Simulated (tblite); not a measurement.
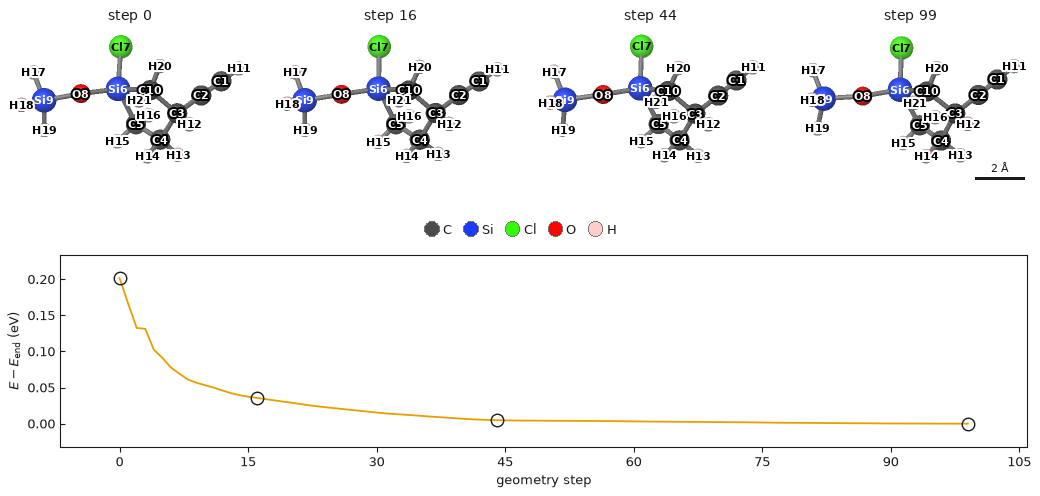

Frames of a relaxation of C6H11ClOSi2, marked on the history of the run. A ball-and-stick model, seen face on.

Level of theory: tblite, GFN2-xTB geometry optimisation, gas phase. 

What happens along the run?

Answer. The largest move after the best rigid fit is that of H18, 0.59 Å. Largest moves by element: H 0.59 Å, O 0.35 Å, Si 0.22 Å, C 0.21 Å, Cl 0.19 Å. Near-neighbour distances that change, for instance: C2–C3 1.478 → 1.451 Å, O8–Si9 1.657 → 1.629 Å, Si6–Cl7 2.043 → 2.016 Å, Si9–H17 1.484 → 1.460 Å. Bond angles that change, for instance: Si6–O8–Si9 139.3° → 157.9°, O8–Si9–H18 109.3° → 103.2°, Cl7–Si6–C10 111.2° → 115.6°. Among other motions, torsion angles change about Si6–O8 by about 20°, O8–Si9 by about 20°. The energy falls by 0.202 eV in 99 geometry steps. Cost: 1.4 s on 1 thread of Intel(R) Xeon(R) Platinum 8488C, with other jobs on the host. From step 0 to 16: H18 moves most (0.26 Å), energy −0.166 eV. From step 16 to 44: H atoms move most (0.21 Å), energy −0.031 eV. From step 44 to 99: H19 moves most (0.24 Å), energy −0.005 eV.

| step | E − E(0), eV |
| --- | --- |
| 0 | 0.0000 |
| 1 | -0.0352 |
| 2 | -0.0691 |
| 3 | -0.0704 |
| 4 | -0.0992 |
| 5 | -0.1105 |
| 6 | -0.1239 |
| 7 | -0.1326 |
| 8 | -0.1407 |
| 9 | -0.1451 |
| 10 | -0.1485 |
| 15 | -0.1642 |
| 19 | -0.1709 |
| 24 | -0.1789 |
| 29 | -0.1850 |
| 33 | -0.1890 |
| 38 | -0.1932 |
| 43 | -0.1965 |
| 47 | -0.1973 |
| 52 | -0.1977 |
| 57 | -0.1981 |
| 62 | -0.1987 |
| 66 | -0.1991 |
| 71 | -0.1996 |
| 76 | -0.2002 |
| 80 | -0.2006 |
| 85 | -0.2010 |
| 90 | -0.2014 |
| 94 | -0.2015 |
| 99 | -0.2017 |
